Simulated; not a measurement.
**Run report: Si2H6ClF, geometry relaxation**

System: Si2H6ClF.
Method: RKS LDA/def2-SVP.

It belongs to a series of runs on one base structure; here: end point A relaxed. Figures and captions count atoms from 1; the log counts them from 0 in places.

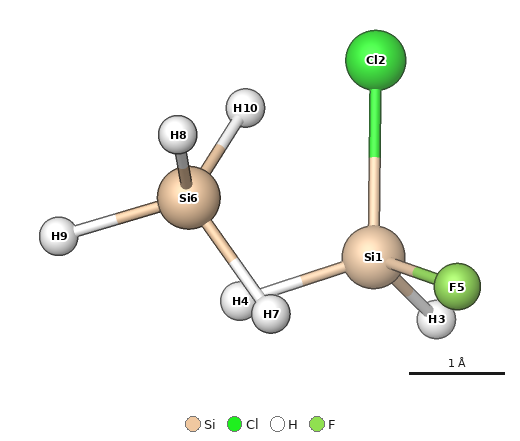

*The structure as given in the input (ball-and-stick view, seen at a tilt; atoms are numbered from 1 in the order of the input).*

Bond lengths as drawn: Cl–Si 2.10 Å, F–Si 1.61 Å and H–Si 1.48 to 1.51 Å.

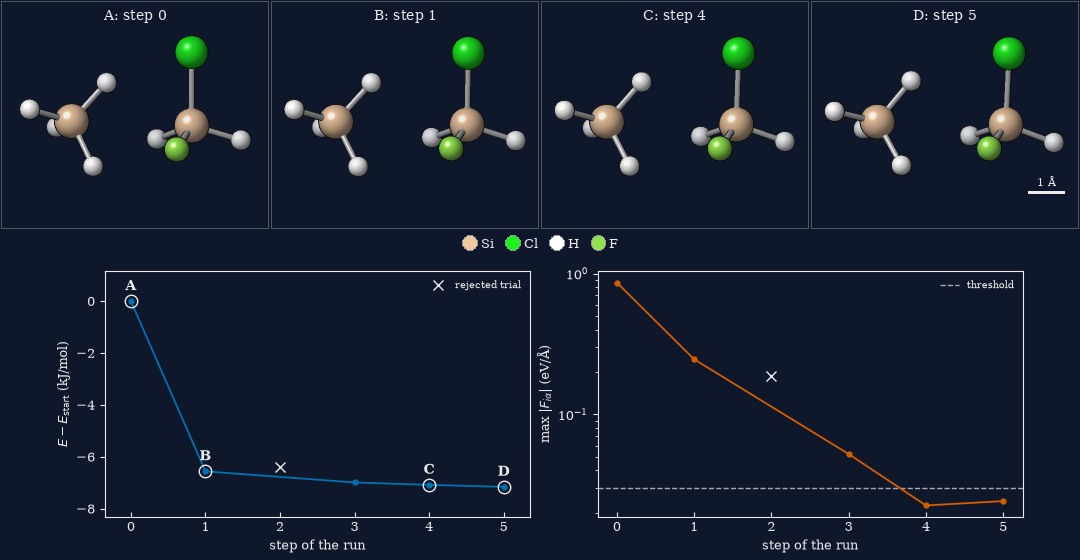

*Frames of the relaxation (ball-and-stick view, seen on its broad side) above the curves, on which the letters mark them (the first geometry is step 0 here and step 1 in the log).*

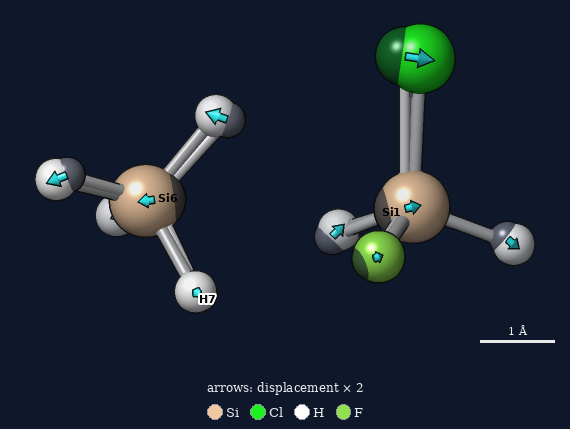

*Start (faint) and end (solid) with the displacements as teal arrows, magnified 2 times (ball-and-stick view, seen on its broad side). The two geometries are laid on each other by the best rigid fit.*

Over 5 geometry steps the energy falls by 7.16 kJ/mol. The largest force component goes from 0.86 to 0.024 eV/Å. The line search rejected the trial step at point 2 (counted from 0) and went back. The largest move after the best rigid fit is that of Cl2, 0.21 Å. Largest moves by element: Cl 0.21 Å, H 0.17 Å, Si 0.12 Å, F 0.08 Å. Among the contacts that change: Si1–Cl2 2.100 → 2.045 Å, Si6–H10 1.478 → 1.509 Å. (Atoms are counted from 1 in the order of the input.)

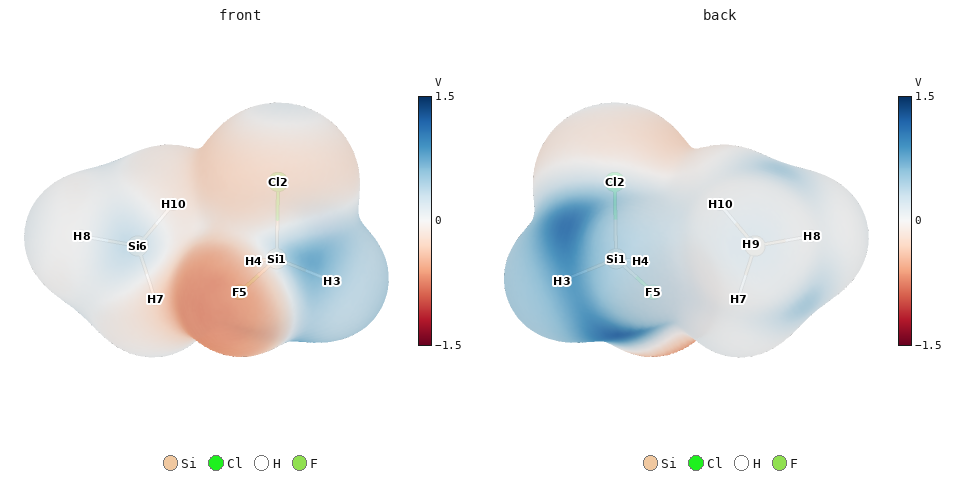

*The electrostatic potential painted on the density surface at 0.001 e/bohr³, seen at a tilt and from behind; the colour scale runs from red (negative) to blue (positive).*

A positive charge is drawn to the negative regions and a negative charge to the positive ones.

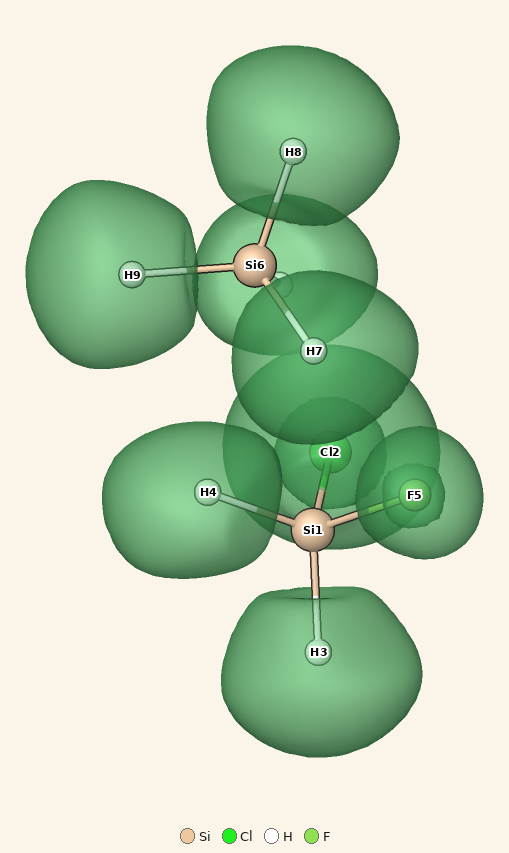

*Isosurface of the ELF at 0.75 (green), seen at an oblique angle. Only the valence region is drawn (cores and ρ < 0.01 e/Å³ removed).*

Values along some short contacts: Si1···Si6 (3.66 Å): the ELF is only about 0.05 between them; a non-bonded, intermolecular contact. Si–F (1.62 Å): the ELF peaks at about 0.85 between the atoms.

The input that produced these results follows, with the program's output.

**Input**
```yaml
crystal:
  periodic: [false, false, false]
  atoms:
    - { symbol: Si, position_ang: [0.338909, -0.068026, -0.015435] }
    - { symbol: Cl, position_ang: [1.01318, 0.096154, 1.966193] }
    - { symbol: H, position_ang: [1.536247, 0.01027, -0.907769] }
    - { symbol: H, position_ang: [-0.683287, 0.991172, -0.293102] }
    - { symbol: F, position_ang: [-0.335545, -1.523336, -0.200961] }
    - { symbol: Si, position_ang: [-2.852457, 0.075761, 1.223631] }
    - { symbol: H, position_ang: [-2.720446, -0.718433, -0.045552] }
    - { symbol: H, position_ang: [-3.901928, -0.554998, 2.096612] }
    - { symbol: H, position_ang: [-3.262212, 1.485092, 0.886334] }
    - { symbol: H, position_ang: [-1.560061, 0.100344, 1.94105] }
basis:
  gaussian: { orbitals: def2-SVP }
hamiltonian:
  xc: lda
relax:
  f_tol: 0.03
  max_steps: 50
output:
  orbitals: {}
```

Launch command:
```bash
dft run input.yaml --threads 2 --pin off --max-ram 3072MiB --backend cpu --events-out ev --progress --plain --runs-dir out
```

**Output**
```
The last accepted step is kept in [file] (removed where the run ends without a failure and the disk answers)
Engine: dft, aarch64-unknown-linux-gnu
Functional definition: SPW92
  exchange = slater_x
  correlation = pw_c
1083 factors; their error is unknown
mean field evaluation 1: about -30958.6252 eV, gradient 3.0e1 eV
mean field evaluation 2: about -30955.1180 eV, gradient 6.0e1 eV
mean field evaluation 4: about -30960.5828 eV, gradient 1.7e0 eV
mean field evaluation 8: about -30960.5925 eV, gradient 2.6e-2 eV
mean field evaluation 16: about -30960.5074 eV, gradient 4.4e-5 eV
mean field -30960.50741132 eV, -1137.7776615803 hartree, gradient 4.4e-5 eV, S^2 0.000000; 0 other end points of the search recorded, 0 dependent functions left out
the calculation of the forces begins
reference -30960.50744598 eV, -1137.7776628540 hartree; 30, 30 occupied and 68, 68 virtual orbitals, 1083 factors
relax step   1: F+E_penalty+E_count = -30960.50741132 eV  Δ(F+E_penalty+E_count) = +0.000e0 eV  max|allowed force component| = 8.640e-1 eV/Å  Δτ_max = 0.0000 Å  (24 SCF iters, accepted)
these checks for a lower state are left out or cut short: starts, cluster_reference, orbital_swaps, neighbouring_geometries, increment
1083 factors; their error is unknown
mean field -30960.57538165 eV, -1137.7801594439 hartree, gradient 1.4e-5 eV, S^2 0.000000; 0 other end points of the search recorded, 0 dependent functions left out
the calculation of the forces begins
reference -30960.57541725 eV, -1137.7801607522 hartree; 30, 30 occupied and 68, 68 virtual orbitals, 1083 factors
relax step   2: F+E_penalty+E_count = -30960.57538165 eV  Δ(F+E_penalty+E_count) = -6.797e-2 eV  max|allowed force component| = 2.463e-1 eV/Å  Δτ_max = 0.1940 Å  (26 SCF iters, accepted)
these checks for a lower state are left out or cut short: starts, cluster_reference, orbital_swaps, neighbouring_geometries, increment
1083 factors; their error is unknown
mean field -30960.57351463 eV, -1137.7800908321 hartree, gradient 1.6e-5 eV, S^2 0.000000; 0 other end points of the search recorded, 0 dependent functions left out
the calculation of the forces begins
reference -30960.57355021 eV, -1137.7800921398 hartree; 30, 30 occupied and 68, 68 virtual orbitals, 1083 factors
relax step   3: F+E_penalty+E_count = -30960.57351463 eV  Δ(F+E_penalty+E_count) = +1.867e-3 eV  max|allowed force component| = 1.875e-1 eV/Å  Δτ_max = 0.0748 Å  (27 SCF iters, rejected (line search))
these checks for a lower state are left out or cut short: starts, cluster_reference, orbital_swaps, neighbouring_geometries, increment
1083 factors; their error is unknown
mean field evaluation 32: about -30960.6654 eV, gradient 8.0e-3 eV
mean field -30960.57983520 eV, -1137.7803231087 hartree, gradient 1.1e-5 eV, S^2 0.000000; 0 other end points of the search recorded, 0 dependent functions left out
the calculation of the forces begins
reference -30960.57987073 eV, -1137.7803244146 hartree; 30, 30 occupied and 68, 68 virtual orbitals, 1083 factors
relax step   4: F+E_penalty+E_count = -30960.57983520 eV  Δ(F+E_penalty+E_count) = -4.454e-3 eV  max|allowed force component| = 5.228e-2 eV/Å  Δτ_max = 0.0357 Å  (26 SCF iters, accepted)
these checks for a lower state are left out or cut short: starts, cluster_reference, orbital_swaps, neighbouring_geometries, increment
1083 factors; their error is unknown
mean field -30960.58079267 eV, -1137.7803582952 hartree, gradient 1.1e-5 eV, S^2 0.000000; 0 other end points of the search recorded, 0 dependent functions left out
the calculation of the forces begins
reference -30960.58082814 eV, -1137.7803595989 hartree; 30, 30 occupied and 68, 68 virtual orbitals, 1083 factors
relax step   5: F+E_penalty+E_count = -30960.58079267 eV  Δ(F+E_penalty+E_count) = -9.575e-4 eV  max|allowed force component| = 2.253e-2 eV/Å  Δτ_max = 0.0308 Å  (27 SCF iters, accepted)
these checks for a lower state are left out or cut short: starts, cluster_reference, orbital_swaps, neighbouring_geometries, increment
1083 factors; their error is unknown
mean field -30960.58158505 eV, -1137.7803874146 hartree, gradient 1.0e-5 eV, S^2 0.000000; 0 other end points of the search recorded, 0 dependent functions left out
the calculation of the forces begins
reference -30960.58162047 eV, -1137.7803887164 hartree; 30, 30 occupied and 68, 68 virtual orbitals, 1083 factors
relax step   6: F+E_penalty+E_count = -30960.58158505 eV  Δ(F+E_penalty+E_count) = -7.924e-4 eV  max|allowed force component| = 2.419e-2 eV/Å  Δτ_max = 0.0550 Å  (26 SCF iters, accepted)
1083 factors; their error is unknown
mean field evaluation 64: about -30960.5816 eV, gradient 1.0e-2 eV
mean field -30960.58158505 eV, -1137.7803874146 hartree, gradient 1.0e-5 eV, S^2 0.000000; 1 other end points of the search recorded, 0 dependent functions left out
the calculation of the forces begins
reference -30960.58162047 eV, -1137.7803887164 hartree; 30, 30 occupied and 68, 68 virtual orbitals, 1083 factors
Total energy: -30960.58162047 eV, -1137.7803887164 hartree
Atom 0 at     0.457389    -0.066165    -0.029584 Å, force     0.015820     0.000228    -0.016999 eV/Å
Atom 1 at     1.203165     0.069982     1.869257 Å, force     0.006046    -0.003903    -0.009568 eV/Å
Atom 2 at     1.594714     0.000234    -1.001702 Å, force    -0.014945     0.002982     0.018780 eV/Å
Atom 3 at    -0.571814     1.003751    -0.236738 Å, force     0.002268     0.004139     0.003414 eV/Å
Atom 4 at    -0.263510    -1.501447    -0.202089 Å, force     0.002507    -0.000932     0.003537 eV/Å
Atom 5 at    -2.972768     0.074336     1.248977 Å, force    -0.000999    -0.011049     0.016134 eV/Å
Atom 6 at    -2.758318    -0.742153     0.004510 Å, force    -0.002360     0.001164     0.011385 eV/Å
Atom 7 at    -4.062353    -0.541360     2.085076 Å, force     0.010428     0.005371    -0.008434 eV/Å
Atom 8 at    -3.363720     1.477657     0.870359 Å, force     0.005422     0.002048    -0.004202 eV/Å
Atom 9 at    -1.690386     0.119166     2.042935 Å, force    -0.024186    -0.000049    -0.014048 eV/Å
Dipole moment:     0.067100     0.193122    -0.163490 e Å
```

**Trajectory as extended XYZ (Å, eV, eV/Å), 6 frames, from step=1 to step=6**
```
10
Properties=species:S:1:pos:R:3:forces:R:3 step=1 energy=-30960.50741
Si    0.3389   -0.0680   -0.0154    0.4336   0.0367   0.8126
Cl    1.0132    0.0962    1.9662   -0.1508  -0.0593  -0.8640
H     1.5362    0.0103   -0.9078    0.0014  -0.0040  -0.0100
H    -0.6833    0.9912   -0.2931    0.0033  -0.0006   0.0161
F    -0.3355   -1.5233   -0.2010    0.0250   0.0272  -0.0066
Si   -2.8525    0.0758    1.2236   -0.6331  -0.0093  -0.2196
H    -2.7204   -0.7184   -0.0456   -0.0086   0.0004   0.0041
H    -3.9019   -0.5550    2.0966   -0.0237   0.0008   0.0151
H    -3.2622    1.4851    0.8863    0.0111   0.0023  -0.0001
H    -1.5601    0.1003    1.9410    0.3417   0.0059   0.2523
10
Properties=species:S:1:pos:R:3:forces:R:3 step=2 energy=-30960.57538
Si    0.4879   -0.0713   -0.0472    0.0636   0.0163   0.2463
Cl    1.1867    0.0922    1.8795   -0.0891  -0.0105  -0.1853
H     1.6641   -0.0019   -0.9654    0.0107  -0.0066  -0.0561
H    -0.5406    0.9900   -0.3012    0.0015  -0.0207   0.0161
F    -0.2119   -1.5166   -0.2182   -0.0155   0.0260  -0.0085
Si   -3.0114    0.0776    1.2608   -0.0397   0.0078  -0.0929
H    -2.8555   -0.7161   -0.0068   -0.0043  -0.0130  -0.0016
H    -4.0536   -0.5531    2.1406   -0.0463   0.0179  -0.0123
H    -3.3890    1.4942    0.9180   -0.0411  -0.0189   0.0116
H    -1.7043    0.0991    1.9910    0.1602   0.0016   0.0827
10
Properties=species:S:1:pos:R:3:forces:R:3 step=3 energy=-30960.57352 accepted=F
Si    0.4870   -0.0703   -0.0220   -0.0053   0.1875  -0.0251
Cl    1.2091    0.0857    1.8929   -0.0942  -0.1025  -0.1561
H     1.6417   -0.0120   -0.9690    0.0516  -0.0217   0.0048
H    -0.5178    1.0159   -0.2625    0.0012   0.0160   0.0468
F    -0.2674   -1.4785   -0.2510    0.0296  -0.0792   0.1314
Si   -2.9994    0.0672    1.2522   -0.0363   0.0037  -0.0421
H    -2.8534   -0.7613    0.0076    0.0137  -0.0119  -0.0141
H    -4.0481   -0.5343    2.1457   -0.0142   0.0010   0.0076
H    -3.3945    1.4698    0.8773   -0.0080   0.0073   0.0005
H    -1.6849    0.1117    1.9798    0.0617  -0.0002   0.0465
10
Properties=species:S:1:pos:R:3:forces:R:3 step=4 energy=-30960.57984
Si    0.4844   -0.0676   -0.0359   -0.0313   0.0523   0.0143
Cl    1.1911    0.0886    1.8764    0.0013  -0.0203   0.0020
H     1.6472   -0.0104   -0.9741    0.0065  -0.0050  -0.0229
H    -0.5367    1.0044   -0.2728    0.0085  -0.0016  -0.0009
F    -0.2423   -1.4980   -0.2159    0.0003  -0.0240   0.0135
Si   -2.9988    0.0719    1.2538    0.0002   0.0052  -0.0309
H    -2.8424   -0.7353   -0.0048    0.0044  -0.0057   0.0001
H    -4.0525   -0.5440    2.1317   -0.0174   0.0007  -0.0015
H    -3.3896    1.4820    0.9005   -0.0095  -0.0038  -0.0001
H    -1.6880    0.1024    1.9921    0.0369   0.0022   0.0265
10
Properties=species:S:1:pos:R:3:forces:R:3 step=5 energy=-30960.58079
Si    0.4730   -0.0681   -0.0339   -0.0046   0.0225   0.0026
Cl    1.1915    0.0825    1.8743    0.0026  -0.0100   0.0016
H     1.6291   -0.0052   -0.9815   -0.0044  -0.0003  -0.0103
H    -0.5537    0.9999   -0.2632    0.0051   0.0010   0.0020
F    -0.2459   -1.5032   -0.2105   -0.0036  -0.0102   0.0078
Si   -2.9883    0.0740    1.2520   -0.0038   0.0032  -0.0114
H    -2.8118   -0.7325   -0.0043    0.0036  -0.0081   0.0014
H    -4.0532   -0.5444    2.1152   -0.0100  -0.0002  -0.0049
H    -3.3812    1.4819    0.8934   -0.0040   0.0007  -0.0020
H    -1.6872    0.1091    2.0095    0.0190   0.0013   0.0132
10
Properties=species:S:1:pos:R:3:forces:R:3 step=6 energy=-30960.58158
Si    0.4574   -0.0662   -0.0296    0.0158   0.0002  -0.0170
Cl    1.2032    0.0700    1.8693    0.0060  -0.0039  -0.0096
H     1.5947    0.0002   -1.0017   -0.0149   0.0030   0.0188
H    -0.5718    1.0038   -0.2367    0.0023   0.0041   0.0034
F    -0.2635   -1.5014   -0.2021    0.0025  -0.0009   0.0035
Si   -2.9728    0.0743    1.2490   -0.0010  -0.0110   0.0161
H    -2.7583   -0.7422    0.0045   -0.0024   0.0012   0.0114
H    -4.0624   -0.5414    2.0851    0.0104   0.0054  -0.0084
H    -3.3637    1.4777    0.8704    0.0054   0.0020  -0.0042
H    -1.6904    0.1192    2.0429   -0.0242   0.0000  -0.0140
```

**Results in brief**

- outcome: converged
- total energy: −30960.5816 eV
- mean-field energy: −30960.5816 eV
- largest force (length of the vector) at the end: 0.028 eV/Å
- hardware: 2 threads of Arm Neoverse V1, 24 GiB of memory available, shared host
- wall time: 7.5 s (CPU time 14 s)
- peak memory: 0.13 GiB
